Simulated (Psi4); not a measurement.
# Single-point calculation, with input and output: C2H6Cd

- system: C2H6Cd, SMILES [CH3][Cd][CH3]
- method: TPSS/def2-QZVPP, RKS, core potentials def2 (Psi4 1.11)

The geometry comes from this level: PBE0-D4/def2-TZVP.

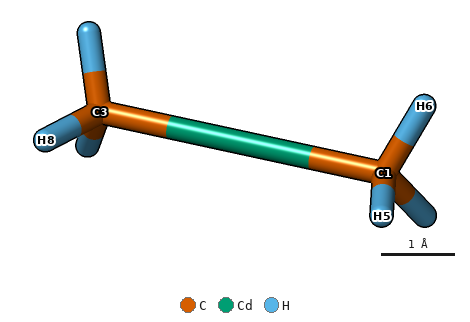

**Figure 1.** The structure (stick view, seen at a tilt; atoms are numbered from 1 in the order of the input). Sticks mark near contacts. Bond lengths as drawn: C–Cd 2.11 Å and C–H 1.09 Å.

### The input (c2h6cd.py)
```python
import psi4

psi4.set_memory(1600000000)
psi4.set_num_threads(1)
psi4.core.set_output_file('output.dat', False)

molecule = psi4.geometry("""
0 1
C     -2.02824305     2.64297096    -2.20266477
Cd     0.00000000     0.00000000     0.00000000
C      2.02824305    -2.64297096     2.20266477
H     -3.70556396     1.76783879    -3.02658536
H     -0.85302237     3.36333456    -3.73825622
H     -2.63352233     4.24111234    -1.04596341
H      1.13175698    -4.49981585     2.11838299
H      3.96521233    -2.82721926     1.51574932
H      2.09513935    -2.04506161     4.17667268
units au
symmetry c1
""")

psi4.set_options({
    'basis': 'def2-QZVPP',
    'reference': 'rks',
    'puream': True,
    'scf_type': 'df',
    'dft_radial_points': 99,
    'dft_spherical_points': 590,
})

e_tot = psi4.energy("tpss", molecule=molecule)
print('E =', round(e_tot, 9))
for k, v in sorted(psi4.core.scalar_variables().items()):
    print(f'{k:45s} {v:18.10f}')
```

Machine: 1 thread of Intel Xeon (Granite Rapids), 64 GiB of memory available, shared host.

Launch command:
```bash
python c2h6cd.py
```

### What the program printed
```
=> Loading Basis Set <=

    Name: DEF2-QZVPP
    Role: ORBITAL
    Keyword: BASIS

    !!!  WARNING: ECP capability is in beta. Please check occupations closely.  !!!

         ---------------------------------------------------------
                                   SCF
                              RKS Reference
                        1 Threads,   1525 MiB Core
         ---------------------------------------------------------

  ==> Geometry <==

    Molecular point group: c1
    Full point group: C1

    Geometry (in Bohr), charge = 0, multiplicity = 1:

       Center              X                  Y                   Z               Mass
    ------------   -----------------  -----------------  -----------------  -----------------
         C           -2.028243050000     2.642969636983    -2.202664770000    12.000000000000
         CD           0.000000000000    -0.000001323017     0.000000000000   113.903365090000
         C            2.028243050000    -2.642972283017     2.202664770000    12.000000000000
         H           -3.705563960000     1.767837466983    -3.026585360000     1.007825032230
         H           -0.853022370000     3.363333236983    -3.738256220000     1.007825032230
         H           -2.633522330000     4.241111016983    -1.045963410000     1.007825032230
         H            1.131756980000    -4.499817173017     2.118382990000     1.007825032230
         H            3.965212330000    -2.827220583017     1.515749320000     1.007825032230
         H            2.095139350000    -2.045062933017     4.176672680000     1.007825032230

  Running in c1 symmetry.

  Rotational constants: A =      2.66914  B =      0.11383  C =      0.11383 [cm^-1]
  Rotational constants: A =  80018.78494  B =   3412.52900  C =   3412.52340 [MHz]
  Nuclear repulsion =  112.315412315587125

  Charge       = 0
  Multiplicity = 1
  Electrons    = 38
  Nalpha       = 19
  Nbeta        = 19

  ==> Algorithm <==

  SCF Algorithm Type is DF.
  DIIS enabled.
  MOM disabled.
  Fractional occupation disabled.
  Guess Type is SAD.
  Energy threshold   = 1.00e-06
  Density threshold  = 1.00e-06
  Integral threshold = 1.00e-12

  ==> Primary Basis <==

  Basis Set: DEF2-QZVPP
    Blend: DEF2-QZVPP
    Number of shells: 116
    Number of basis functions: 382
    Number of Cartesian functions: 470
    Spherical Harmonics?: true
    Max angular momentum: 4

  Core potential: DEF2-QZVPP
    Number of shells: 4
    Number of ECP primitives: 14
    Number of ECP core electrons: 28
    Max angular momentum: 3

  ==> DFT Potential <==

   => LibXC <=

    Version 7.1.2

   => Composite Functional: TPSS <=

    TPSS Meta-GGA XC Functional

    Deriv               =              1
    GGA                 =           TRUE
    Meta                =           TRUE

    Exchange Hybrid     =          FALSE
    MP2 Hybrid          =          FALSE

   => Exchange Functionals <=

    1.0000   XC_MGGA_X_TPSS

   => Correlation Functionals <=

    1.0000   XC_MGGA_C_TPSS

   => LibXC Density Thresholds  <==

    XC_MGGA_C_TPSS:  1.00E-15
    XC_MGGA_X_TPSS:  1.00E-15

   => Molecular Quadrature <=

    Radial Scheme          =       TREUTLER
    Pruning Scheme         =           NONE
    Nuclear Scheme         =       TREUTLER

    Blocking Scheme        =         OCTREE
    BS radius alpha        =              1
    Pruning alpha          =              1
    Radial Points          =             99
    Spherical Points       =            590
    Total Points           =         501473
    Total Blocks           =           3556
    Max Points             =            256
    Max Functions          =            323
    Weights Tolerance      =       1.00E-15

   => Loading Basis Set <=

    Name: (DEF2-QZVPP AUX)
    Role: JKFIT
    Keyword: DF_BASIS_SCF

  ==> Integral Setup <==

  DFHelper Memory: AOs need 0.518 GiB; user supplied 0.518 GiB.
  SCF_SUBTYPE=INCORE selected. In-core MEM_DF algorithm will be used.
  Using in-core AOs.

  ==> MemDFJK: Density-Fitted J/K Matrices <==

    J tasked:                   Yes
    K tasked:                    No
    wK tasked:                   No
    Memory [MiB]:               530
    Algorithm:                 Core
    Schwarz Cutoff:           1E-12
    Mask sparsity (%):      15.2573
    Fitting Condition:        1E-10

   => Auxiliary Basis Set <=

  Basis Set: (DEF2-QZVPP AUX)
    Blend: DEF2-UNIVERSAL-JKFIT
    Number of shells: 135
    Number of basis functions: 513
    Number of Cartesian functions: 682
    Spherical Harmonics?: true
    Max angular momentum: 6

  Cached 7.1% of DFT collocation blocks in 0.577 [GiB].

  Minimum eigenvalue in the overlap matrix is 1.3043647203E-04.
  Reciprocal condition number of the overlap matrix is 1.4710736627E-05.
    Using symmetric orthogonalization.

  ==> Pre-Iterations <==

  SCF Guess: Superposition of Atomic Densities via on-the-fly atomic UHF (no occupation information).

   -------------------------
    Irrep   Nso     Nmo
   -------------------------
     A        382     382
   -------------------------
    Total     382     382
   -------------------------

  ==> Iterations <==

                           Total Energy        Delta E     RMS |[F,P]|

   @DF-RKS iter SAD:  -246.35538924396116   -2.46355e+02   0.00000e+00
   @DF-RKS iter   1:  -246.63258810832150   -2.77199e-01   3.56348e-03 DIIS/ADIIS
   @DF-RKS iter   2:  -244.74838287500612    1.88421e+00   4.54383e-03 DIIS/ADIIS
   @DF-RKS iter   3:  -247.51696594855645   -2.76858e+00   6.97964e-04 DIIS/ADIIS
   @DF-RKS iter   4:  -247.55820225158629   -4.12363e-02   1.93587e-04 DIIS/ADIIS
   @DF-RKS iter   5:  -247.55921267818854   -1.01043e-03   1.47424e-04 DIIS/ADIIS
   @DF-RKS iter   6:  -247.56008932459858   -8.76646e-04   1.17893e-05 DIIS
   @DF-RKS iter   7:  -247.56009655275054   -7.22815e-06   2.47193e-06 DIIS
   @DF-RKS iter   8:  -247.56009685899377   -3.06243e-07   1.20540e-06 DIIS
   @DF-RKS iter   9:  -247.56009693150168   -7.25079e-08   7.32173e-07 DIIS
  Energy and wave function converged.

  ==> Post-Iterations <==

   Electrons on quadrature grid:
      Ntotal   =   37.9999995620 ; deviation = -4.380e-07

    Orbital Energies [Eh]
    ---------------------

    Doubly Occupied:

       1A     -9.958826     2A     -9.958822     3A     -4.005643
       4A     -2.547279     5A     -2.547279     6A     -2.542153
       7A     -0.621141     8A     -0.609176     9A     -0.451492
      10A     -0.449687    11A     -0.449686    12A     -0.445804
      13A     -0.445804    14A     -0.345359    15A     -0.345348
      16A     -0.333254    17A     -0.333244    18A     -0.266854
      19A     -0.212842

    Virtual:

      20A     -0.022218    21A     -0.022217    22A     -0.021062
      23A      0.018406    24A      0.066695    25A      0.066702
      26A      0.070787    27A      0.092593    28A      0.094809
      29A      0.094815    30A      0.126626    31A      0.126632
      32A      0.136247    33A      0.141000    34A      0.141004
      35A      0.177027    36A      0.178588    37A      0.178595
      38A      0.189155    39A      0.287475    40A      0.307807
      41A      0.307821    42A      0.313947    43A      0.313950
      44A      0.321954    45A      0.321964    46A      0.335932
      47A      0.347029    48A      0.347035    49A      0.399819
      50A      0.450392    51A      0.453343    52A      0.474322
      53A      0.478147    54A      0.478152    55A      0.505889
      56A      0.513698    57A      0.540697    58A      0.540704
      59A      0.553979    60A      0.608838    61A      0.608853
      62A      0.635530    63A      0.635546    64A      0.665776
      65A      0.666655    66A      0.667662    67A      0.667667
      68A      0.678522    69A      0.695701    70A      0.726089
      71A      0.726104    72A      0.749485    73A      0.788997
      74A      0.789001    75A      0.834184    76A      0.834189
      77A      0.887105    78A      0.893472    79A      0.893486
      80A      0.941414    81A      0.951851    82A      0.951868
      83A      0.970037    84A      0.970065    85A      1.043730
      86A      1.047879    87A      1.047897    88A      1.055603
      89A      1.077219    90A      1.077226    91A      1.110596
      92A      1.138614    93A      1.181828    94A      1.181835
      95A      1.217286    96A      1.221263    97A      1.221276
      98A      1.281545    99A      1.373053   100A      1.373105
     101A      1.377283   102A      1.377328   103A      1.410564
     104A      1.410578   105A      1.432106   106A      1.450987
     107A      1.456670   108A      1.475069   109A      1.475082
     110A      1.528929   111A      1.572150   112A      1.572162
     113A      1.584837   114A      1.609320   115A      1.609351
     116A      1.807384   117A      1.810343   118A      1.892917
     119A      1.892933   120A      1.900961   121A      1.900984
     122A      1.956731   123A      1.956733   124A      1.963072
     125A      1.975949   126A      1.975963   127A      2.006169
     128A      2.039809   129A      2.039817   130A      2.052242
     131A      2.068438   132A      2.121906   133A      2.144996
     134A      2.146400   135A      2.146410   136A      2.210580
     137A      2.216887   138A      2.216898   139A      2.246687
     140A      2.246709   141A      2.279960   142A      2.290307
     143A      2.290314   144A      2.291756   145A      2.291785
     146A      2.401350   147A      2.401384   148A      2.453443
     149A      2.453480   150A      2.526542   151A      2.622868
     152A      2.622897   153A      2.624179   154A      2.624205
     155A      2.651997   156A      2.674206   157A      2.682190
     158A      2.759192   159A      2.789383   160A      2.789429
     161A      2.807259   162A      2.807301   163A      2.856298
     164A      2.856316   165A      2.880026   166A      2.880051
     167A      2.880726   168A      2.889765   169A      2.891510
     170A      2.957471   171A      3.023482   172A      3.163288
     173A      3.183041   174A      3.183111   175A      3.186120
     176A      3.196642   177A      3.196685   178A      3.263597
     179A      3.275098   180A      3.381851   181A      3.381919
     182A      3.388880   183A      3.395354   184A      3.395402
     185A      3.399854   186A      3.418220   187A      3.434987
     188A      3.570542   189A      3.570608   190A      3.680478
     191A      3.680498   192A      3.727798   193A      3.821998
     194A      3.822025   195A      3.837079   196A      3.848340
     197A      3.848340   198A      3.864465   199A      3.864517
     200A      3.868568   201A      3.885363   202A      3.890648
     203A      3.948962   204A      3.948983   205A      3.964282
     206A      3.964334   207A      3.977415   208A      4.172161
     209A      4.172196   210A      4.241739   211A      4.241811
     212A      4.261322   213A      4.579418   214A      4.579419
     215A      4.837390   216A      4.837432   217A      5.119238
     218A      5.119305   219A      5.247028   220A      5.281870
     221A      5.281886   222A      5.289014   223A      5.289035
     224A      5.430151   225A      5.433718   226A      5.517467
     227A      5.517490   228A      5.525737   229A      5.548242
     230A      5.548247   231A      5.737892   232A      5.737928
     233A      5.805977   234A      5.815469   235A      5.815484
     236A      5.827787   237A      5.899506   238A      5.899542
     239A      5.934717   240A      5.934747   241A      5.976858
     242A      6.031149   243A      6.031180   244A      6.038053
     245A      6.038636   246A      6.040337   247A      6.040368
     248A      6.225965   249A      6.228159   250A      6.239397
     251A      6.242258   252A      6.242305   253A      6.294245
     254A      6.294277   255A      6.328138   256A      6.400416
     257A      6.400618   258A      6.404579   259A      6.404779
     260A      6.478904   261A      6.485107   262A      6.565495
     263A      6.622789   264A      6.622878   265A      6.624304
     266A      6.624391   267A      6.626683   268A      6.770322
     269A      6.770354   270A      6.771312   271A      6.771334
     272A      6.778872   273A      6.820074   274A      7.086087
     275A      7.101615   276A      7.145990   277A      7.146378
     278A      7.358136   279A      7.493618   280A      7.493702
     281A      7.501060   282A      7.501144   283A      7.548947
     284A      7.575084   285A      7.575092   286A      7.592948
     287A      7.592953   288A      7.605736   289A      7.736108
     290A      7.741396   291A      7.741408   292A      7.758858
     293A      7.758875   294A      7.761907   295A      7.792212
     296A      7.792220   297A      7.796440   298A      7.825506
     299A      7.825526   300A      7.881483   301A      7.898245
     302A      7.898303   303A      7.915121   304A      7.915171
     305A      8.191766   306A      8.212289   307A      8.294728
     308A      8.420982   309A      8.428292   310A      8.428439
     311A      8.431586   312A      8.431719   313A      8.542634
     314A      8.544449   315A      8.547746   316A      8.547750
     317A      8.566167   318A      8.566189   319A      8.590235
     320A      8.590283   321A      8.609980   322A      8.610015
     323A      8.632769   324A      8.738108   325A      8.856664
     326A      8.862517   327A      9.062541   328A      9.062553
     329A      9.069346   330A      9.069358   331A      9.112256
     332A      9.112341   333A      9.121818   334A      9.121870
     335A      9.126099   336A      9.126162   337A      9.804050
     338A      9.808681   339A      9.907880   340A      9.907904
     341A      9.969645   342A      9.969702   343A      9.977057
     344A      9.977098   345A     10.071236   346A     10.071272
     347A     10.098152   348A     10.098214   349A     10.099855
     350A     10.103054   351A     10.150218   352A     10.150231
     353A     10.318752   354A     10.337607   355A     10.435378
     356A     10.435510   357A     10.477564   358A     10.477692
     359A     10.678581   360A     10.719917   361A     10.751953
     362A     10.751954   363A     10.762755   364A     10.800919
     365A     10.807151   366A     10.855840   367A     10.855866
     368A     11.078559   369A     11.078568   370A     11.316602
     371A     12.156683   372A     12.156994   373A     12.204803
     374A     12.205128   375A     13.233131   376A     13.242968
     377A     28.657996   378A     28.761547   379A     37.818244
     380A    115.822213   381A    149.321945   382A    149.439528

    Final Occupation by Irrep:
              A
    DOCC [    19 ]
    NA   [    19 ]
    NB   [    19 ]

  @DF-RKS Final Energy:  -247.56009693150168

   => Energetics <=

    Nuclear Repulsion Energy =            112.3154123155871247
    One-Electron Energy =                -626.5571953049045533
    Two-Electron Energy =                 295.1462728251779595
    DFT Exchange-Correlation Energy =     -28.4645867673621744
    Empirical Dispersion Energy =           0.0000000000000000
    VV10 Nonlocal Energy =                  0.0000000000000000
    Total Energy =                       -247.5600969315016755

Computation Completed

Properties will be evaluated at   0.000000,   0.000000,   0.000000 [a0]

Properties computed using the SCF density matrix

 Multipole Moments:

 ------------------------------------------------------------------------------------
     Multipole            Electronic (a.u.)      Nuclear  (a.u.)        Total (a.u.)
 ------------------------------------------------------------------------------------

 L = 1.  Multiply by 2.5417464519 to convert [e a0] to [Debye]
 Dipole X            :          0.0001891            0.0000000            0.0001891
 Dipole Y            :         -0.0001156            0.0001387            0.0000231
 Dipole Z            :         -0.0000631            0.0000000           -0.0000631
 Magnitude           :                                                    0.0002006

 ------------------------------------------------------------------------------------

	total time  =        105 seconds =       1.75 minutes
```

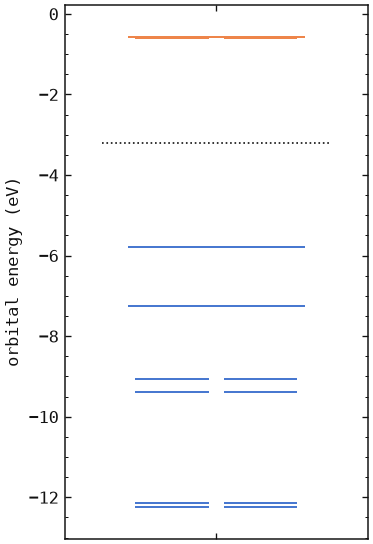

**Figure 2.** Orbital energies near the frontier; the dotted line parts filled from empty levels, and levels within 0.02 eV of each other stand side by side. Highest filled −5.79 eV, lowest empty −0.60 eV, 5.19 eV apart.

### Summary

```csv
quantity,value
outcome,converged
total energy,−247.560097 hartree
basis functions,382
HOMO,−5.79 eV
LUMO,−0.60 eV
dipole moment,0.00 D
wall time,1.8 min
peak memory,1.4 GiB
```
